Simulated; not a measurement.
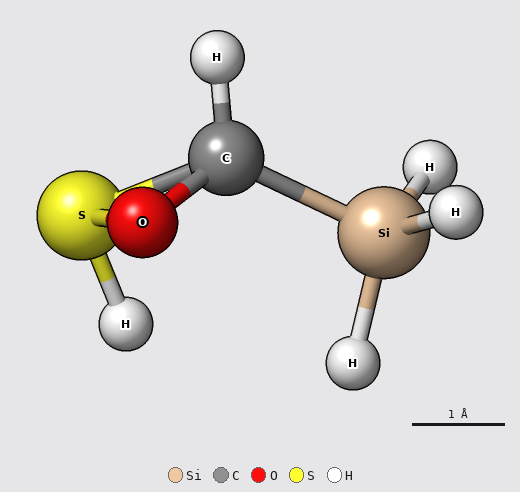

*The starting structure (ball-and-stick view, seen at an oblique angle).*

Bond lengths as drawn: C–H 1.10 Å, C–O 1.40 Å, C–S 1.86 Å, C–Si 1.95 Å, H–S 1.37 Å, H–Si 1.48 Å and O–S 1.69 Å.

Nudged elastic band, with input and output: CH$_{5}$OSSi (charge +1)

- system: CH$_{5}$OSSi, charge +1
- method: RKS B3LYP-D4/def2-SVP

It belongs to a series of runs on one base structure; here: band between the two ends.

The input
```yaml
crystal:
  periodic: [false, false, false]
  atoms:
    - { symbol: Si, position_ang: [0.868295, 0.076417, -0.92803] }
    - { symbol: C, position_ang: [-0.858925, -0.01744, -0.029188] }
    - { symbol: O, position_ang: [-1.178751, 0.954732, 0.93086] }
    - { symbol: S, position_ang: [-0.995824, -0.50985, 1.75939] }
    - { symbol: H, position_ang: [1.106354, -1.278508, -1.475388] }
    - { symbol: H, position_ang: [1.810538, 0.458003, 0.153919] }
    - { symbol: H, position_ang: [0.66427, 1.129266, -1.950205] }
    - { symbol: H, position_ang: [-1.746449, -0.417729, -0.550388] }
    - { symbol: H, position_ang: [0.330492, -0.394891, 2.089029] }
total_charge: 1
basis:
  gaussian: { orbitals: def2-SVP }
hamiltonian:
  xc: b3lyp
  dispersion: d4
neb:
  order_check: false
  images: 5
  f_tol: 0.05
  max_iterations: 60
  final_atoms:
    - { symbol: Si, position_ang: [0.90276768, -0.02156374, -0.89650175] }
    - { symbol: C, position_ang: [-0.73182547, -0.44595363, 0.07740233] }
    - { symbol: O, position_ang: [-1.64468241, 0.58357323, 0.35462929] }
    - { symbol: S, position_ang: [-0.98217374, 0.10448924, 1.8369023] }
    - { symbol: H, position_ang: [0.45008509, 0.06107922, -2.30481735] }
    - { symbol: H, position_ang: [1.83845726, -1.13378996, -0.61454669] }
    - { symbol: H, position_ang: [1.33331982, 1.27876278, -0.32381184] }
    - { symbol: H, position_ang: [-1.21432378, -1.43338247, -0.03093572] }
    - { symbol: H, position_ang: [0.04837554, 1.00678534, 1.90167843] }
  initial_path:
    images:
      - { positions_ang: [[0.868295, 0.076417, -0.92803], [-0.858925, -0.01744, -0.029188], [-1.178751, 0.954732, 0.93086], [-0.995824, -0.50985, 1.75939], [1.106354, -1.278508, -1.475388], [1.810538, 0.458003, 0.153919], [0.66427, 1.129266, -1.950205], [-1.746449, -0.417729, -0.550388], [0.330492, -0.394891, 2.089029]] }
      - { positions_ang: [[0.87554789, 0.06233702, -0.92584133], [-0.84111158, -0.10258253, -0.01137038], [-1.24631619, 0.92394563, 0.83318949], [-0.98202205, -0.39934358, 1.76587069], [1.01152532, -1.1682912, -1.64936556], [1.82551762, 0.20172478, 0.14431502], [0.71449097, 1.23275653, -1.72837016], [-1.68273583, -0.58849839, -0.50630624], [0.32510385, -0.16204825, 2.07787747]] }
      - { positions_ang: [[0.88280079, 0.04825704, -0.92365267], [-0.82329816, -0.18772506, 0.00644723], [-1.31388138, 0.89315926, 0.73551898], [-0.9682201, -0.28883717, 1.77235139], [0.91669663, -1.0580744, -1.82334312], [1.84049725, -0.05455344, 0.13471105], [0.76471193, 1.33624705, -1.50653533], [-1.61902267, -0.75926778, -0.46222448], [0.3197157, 0.07079449, 2.06672595]] }
      - { positions_ang: [[0.89005368, 0.03417706, -0.921464], [-0.80548473, -0.27286759, 0.02426485], [-1.38144657, 0.8623729, 0.63784847], [-0.95441815, -0.17833075, 1.77883208], [0.82186795, -0.9478576, -1.99732068], [1.85547687, -0.31083167, 0.12510707], [0.8149329, 1.43973758, -1.28470049], [-1.5553095, -0.93003716, -0.41814273], [0.31432756, 0.30363724, 2.05557442]] }
      - { positions_ang: [[0.89429168, 0.01559679, -0.91314325], [-0.78093165, -0.33056294, 0.04197734], [-1.46919185, 0.76943968, 0.54344208], [-0.96367001, -0.08405742, 1.79818882], [0.69794033, -0.61154533, -2.09981957], [1.84980367, -0.5851511, -0.12144419], [0.98772854, 1.38607931, -0.96440427], [-1.44164759, -1.09781893, -0.28907372], [0.22567688, 0.53801994, 2.00427576]] }
      - { positions_ang: [[0.89852968, -0.00298348, -0.9048225], [-0.75637856, -0.38825828, 0.05968984], [-1.55693713, 0.67650645, 0.44903568], [-0.97292188, 0.01021591, 1.81754556], [0.57401271, -0.27523306, -2.20231846], [1.84413047, -0.85947053, -0.36799544], [1.16052418, 1.33242104, -0.64410805], [-1.32798569, -1.2656007, -0.16000472], [0.13702621, 0.77240264, 1.9529771]] }
      - { positions_ang: [[0.90276768, -0.02156374, -0.89650175], [-0.73182547, -0.44595363, 0.07740233], [-1.64468241, 0.58357323, 0.35462929], [-0.98217374, 0.10448924, 1.8369023], [0.45008509, 0.06107922, -2.30481735], [1.83845726, -1.13378996, -0.61454669], [1.33331982, 1.27876278, -0.32381184], [-1.21432378, -1.43338247, -0.03093572], [0.04837554, 1.00678534, 1.90167843]] }
```

Machine: 1 thread of Arm Neoverse V1, 24 GiB of memory available, shared host.

Launch command:
```bash
dft run input.yaml --threads 1 --pin off --max-ram 2048MiB --backend cpu --events-out ev --progress --plain --runs-dir out
```

Log
```
Engine: dft, aarch64-unknown-linux-gnu
Functional definition: B3LYP
  parameter a0 = 0.2
  parameter ax = 0.72
  parameter ac = 0.81
  exchange = (1 - a0 - ax)*slater_x + ax*b88_x + a0*exact_x
  correlation = (1 - ac)*vwn_rpa_c + ac*lyp_c
929 factors; integrals over basis functions are off by at most 3.9e-4 eV
mean field evaluation 1: about -21848.4379 eV, gradient 7.3e1 eV
mean field evaluation 2: about -21747.5522 eV, gradient 1.9e2 eV
mean field evaluation 4: about -21859.5879 eV, gradient 2.3e1 eV
mean field evaluation 8: about -21860.7679 eV, gradient 1.7e-1 eV
mean field -21860.76793582 eV, -803.3684038805 hartree, gradient 5.6e-5 eV, S^2 0.000000; 0 other end points of the search recorded, 0 dependent functions left out
the calculation of the forces begins
reference -21860.76816141 eV, -803.3684121709 hartree; 24, 24 occupied and 65, 65 virtual orbitals, 929 factors
929 factors; integrals over basis functions are off by at most 5.0e-4 eV
mean field evaluation 16: about -21848.4511 eV, gradient 7.3e1 eV
mean field -21860.76799213 eV, -803.3684059502 hartree, gradient 1.1e-5 eV, S^2 0.000000; 0 other end points of the search recorded, 0 dependent functions left out
[... from here on the field's lines of each further geometry are left out, up to the last ...]
NEB iter   1: max|band force component| = 2.785e0 eV/Å  barrier→ = 0.6817 eV  barrier← = 0.6817 eV  Δτ_max = 0.1859 Å  (178 SCF iters)
NEB iter   2: max|band force component| = 1.847e0 eV/Å  barrier→ = 0.1818 eV  barrier← = 0.1818 eV  Δτ_max = 0.0759 Å  (147 SCF iters)
NEB iter   3: max|band force component| = 7.590e-1 eV/Å  barrier→ = 0.1044 eV  barrier← = 0.1044 eV  Δτ_max = 0.0382 Å  (147 SCF iters)
NEB iter   4: max|band force component| = 2.754e-1 eV/Å  barrier→ = 0.0870 eV  barrier← = 0.0870 eV  CI = image 3  Δτ_max = 0.0177 Å  (149 SCF iters)
NEB iter   5: max|band force component| = 1.655e-1 eV/Å  barrier→ = 0.0816 eV  barrier← = 0.0816 eV  CI = image 3  Δτ_max = 0.0116 Å  (148 SCF iters)
the calculation of the forces begins
reference -21860.74828102 eV, -803.3676815802 hartree; 24, 24 occupied and 65, 65 virtual orbitals, 929 factors
929 factors; integrals over basis functions are off by at most 3.1e-4 eV
mean field evaluation 352: about -21860.6692 eV, gradient 6.9e-1 eV
mean field -21860.68955322 eV, -803.3655233734 hartree, gradient 1.2e-5 eV, S^2 0.000000; 1 other end points of the search recorded, 0 dependent functions left out
the calculation of the forces begins
reference -21860.68977653 eV, -803.3655315798 hartree; 24, 24 occupied and 65, 65 virtual orbitals, 929 factors
NEB iter   6: max|band force component| = 4.501e-2 eV/Å  barrier→ = 0.0806 eV  barrier← = 0.0806 eV  CI = image 3  Δτ_max = 0.0000 Å  (275 SCF iters)
```

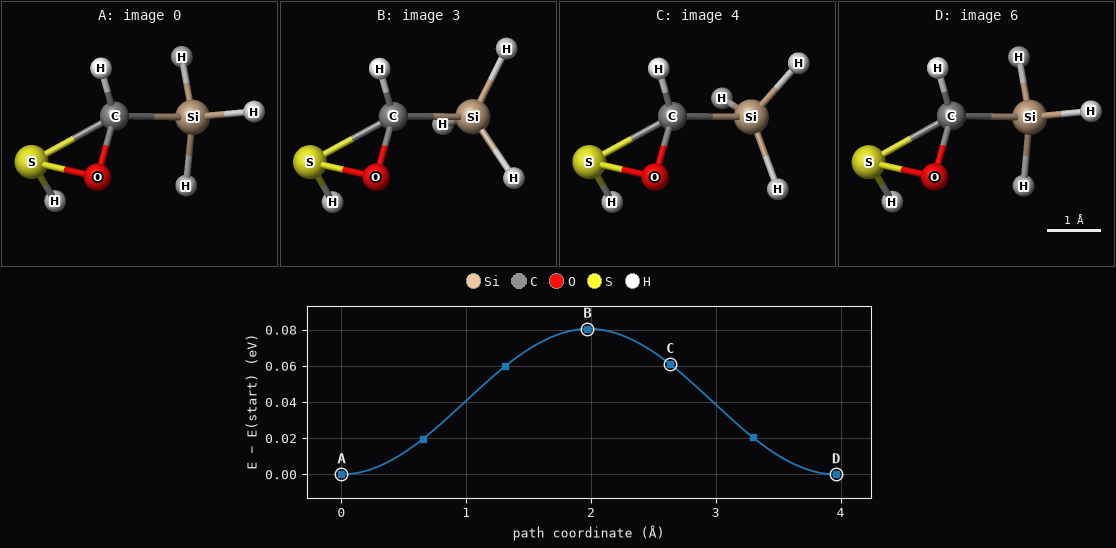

*Images of the last band (counted from 0; ball-and-stick, seen at a tilt) above the energy along the path; the line is a cubic interpolation that uses the forces.*

The highest image is number 3, 0.081 eV above the start and 0.081 eV above the end (the climbing image); start and end have the same energy. The path is 3.96 Å long. The band converged in 6 iterations.

```
Total energy: -21860.96731936 eV, -803.3757310905 hartree
Atom 0 at     0.892488     0.004069    -0.929644 Å, force     0.013559    -0.004416    -0.013084 eV/Å
Atom 1 at    -0.815143    -0.253962     0.004497 Å, force    -0.039079     0.029843     0.014407 eV/Å
Atom 2 at    -1.467463     0.847045     0.583437 Å, force     0.024172    -0.039064     0.016825 eV/Å
Atom 3 at    -0.978693    -0.156807     1.856530 Å, force    -0.007362     0.029693    -0.011171 eV/Å
Atom 4 at     0.785398    -0.867169    -2.120455 Å, force     0.001129    -0.002343    -0.002033 eV/Å
Atom 5 at     1.948499    -0.422990     0.020874 Å, force     0.000851    -0.002223     0.005612 eV/Å
Atom 6 at     0.923606     1.457755    -1.211050 Å, force    -0.002269     0.008085    -0.001055 eV/Å
Atom 7 at    -1.520506    -1.032250    -0.335209 Å, force     0.007309    -0.013343    -0.011525 eV/Å
Atom 8 at     0.231815     0.424309     2.131018 Å, force     0.001691    -0.006232     0.002024 eV/Å
Dipole moment:     0.163931    -0.302608     0.371218 e Å
this run last wrote the band of iteration 6 to [file]
```

The last band as extended XYZ (Å, eV, eV/Å)
```
9
Properties=species:S:1:pos:R:3:forces:R:3 image=0 energy=-21861.04769
Si    0.8683    0.0764   -0.9280   -0.0073  -0.0021   0.0068
C    -0.8589   -0.0174   -0.0292   -0.0006  -0.0016  -0.0075
O    -1.1788    0.9547    0.9309   -0.0021   0.0057   0.0036
S    -0.9958   -0.5099    1.7594    0.0024  -0.0027   0.0023
H     1.1064   -1.2785   -1.4754    0.0035   0.0031  -0.0011
H     1.8105    0.4580    0.1539    0.0035  -0.0014  -0.0035
H     0.6643    1.1293   -1.9502    0.0022  -0.0009  -0.0017
H    -1.7464   -0.4177   -0.5504    0.0003  -0.0004   0.0006
H     0.3305   -0.3949    2.0890   -0.0019   0.0003   0.0003
9
Properties=species:S:1:pos:R:3:forces:R:3 image=1 energy=-21861.02787
Si    0.8742    0.0481   -0.9321   -0.0019   0.0000  -0.0088
C    -0.8487   -0.1056   -0.0250   -0.0152   0.0304   0.0098
O    -1.2667    0.9454    0.8078    0.0170  -0.0312   0.0115
S    -0.9881   -0.3927    1.8075    0.0029   0.0090  -0.0005
H     1.0106   -1.1866   -1.7349    0.0109  -0.0149   0.0167
H     1.8729    0.1657    0.1596   -0.0033   0.0248   0.0090
H     0.7213    1.2922   -1.7218   -0.0054  -0.0074  -0.0219
H    -1.6911   -0.6377   -0.5008   -0.0061   0.0138  -0.0165
H     0.3155   -0.1288    2.1397    0.0009  -0.0246   0.0006
9
Properties=species:S:1:pos:R:3:forces:R:3 image=2 energy=-21860.98772
Si    0.8834    0.0263   -0.9344    0.0049  -0.0005  -0.0165
C    -0.8340   -0.1828   -0.0123   -0.0300   0.0307   0.0081
O    -1.3675    0.9076    0.6941    0.0221  -0.0325   0.0207
S    -0.9831   -0.2783    1.8401    0.0001   0.0191  -0.0001
H     0.8967   -1.0465   -1.9524    0.0131  -0.0160   0.0139
H     1.9255   -0.1318    0.1102   -0.0028   0.0237   0.0117
H     0.8123    1.4040   -1.4742   -0.0085  -0.0060  -0.0210
H    -1.6146   -0.8438   -0.4280   -0.0026   0.0093  -0.0230
H     0.2812    0.1453    2.1569    0.0037  -0.0277   0.0061
9
Properties=species:S:1:pos:R:3:forces:R:3 image=3 energy=-21860.96710
Si    0.8925    0.0041   -0.9296    0.0136  -0.0044  -0.0131
C    -0.8151   -0.2540    0.0045   -0.0391   0.0298   0.0144
O    -1.4675    0.8470    0.5834    0.0242  -0.0391   0.0168
S    -0.9787   -0.1568    1.8565   -0.0074   0.0297  -0.0112
H     0.7854   -0.8672   -2.1205    0.0011  -0.0023  -0.0020
H     1.9485   -0.4230    0.0209    0.0009  -0.0022   0.0056
H     0.9236    1.4578   -1.2110   -0.0023   0.0081  -0.0011
H    -1.5205   -1.0322   -0.3352    0.0073  -0.0133  -0.0115
H     0.2318    0.4243    2.1310    0.0017  -0.0062   0.0020
9
Properties=species:S:1:pos:R:3:forces:R:3 image=4 energy=-21860.98666
Si    0.8941   -0.0025   -0.9205    0.0123  -0.0125  -0.0220
C    -0.7942   -0.3176    0.0226   -0.0261   0.0316   0.0034
O    -1.5427    0.7691    0.5045    0.0189  -0.0516   0.0135
S    -0.9660   -0.0699    1.8576   -0.0077   0.0419  -0.0020
H     0.6614   -0.5910   -2.2592   -0.0046   0.0243  -0.0013
H     1.9332   -0.7116   -0.1350   -0.0028  -0.0217  -0.0099
H     1.0494    1.4712   -0.8962    0.0047  -0.0031   0.0261
H    -1.4259   -1.1823   -0.2439    0.0104  -0.0293  -0.0077
H     0.1906    0.6347    2.0701   -0.0051   0.0206  -0.0002
9
Properties=species:S:1:pos:R:3:forces:R:3 image=5 energy=-21861.02726
Si    0.8952   -0.0105   -0.9081    0.0089  -0.0083  -0.0157
C    -0.7677   -0.3822    0.0446   -0.0136   0.0258  -0.0011
O    -1.5999    0.6813    0.4309    0.0171  -0.0390   0.0033
S    -0.9612    0.0149    1.8499   -0.0066   0.0273   0.0027
H     0.5497   -0.2684   -2.3253   -0.0058   0.0240   0.0027
H     1.8925   -0.9542   -0.3502   -0.0062  -0.0189  -0.0134
H     1.1814    1.4084   -0.5845    0.0051  -0.0078   0.0258
H    -1.3265   -1.3146   -0.1469    0.0095  -0.0239   0.0025
H     0.1364    0.8253    1.9895   -0.0084   0.0207  -0.0069
9
Properties=species:S:1:pos:R:3:forces:R:3 image=6 energy=-21861.04768
Si    0.9028   -0.0216   -0.8965    0.0027   0.0036  -0.0056
C    -0.7318   -0.4460    0.0774    0.0038   0.0072   0.0050
O    -1.6447    0.5836    0.3546    0.0041  -0.0077  -0.0022
S    -0.9822    0.1045    1.8369   -0.0044  -0.0012  -0.0019
H     0.4501    0.0611   -2.3048   -0.0016  -0.0011   0.0003
H     1.8385   -1.1338   -0.6145   -0.0042  -0.0008   0.0025
H     1.3333    1.2788   -0.3238   -0.0029  -0.0019   0.0023
H    -1.2143   -1.4334   -0.0309   -0.0010   0.0010  -0.0006
H     0.0484    1.0068    1.9017    0.0035   0.0009   0.0003
```

Summary

- outcome: converged
- highest image above the start: 0.081 eV
- highest image above the end: 0.081 eV
- wall time: 2.1 min
- peak memory: 0.18 GiB

Notes

Whether the highest image is a saddle point, and of what order, was not checked.
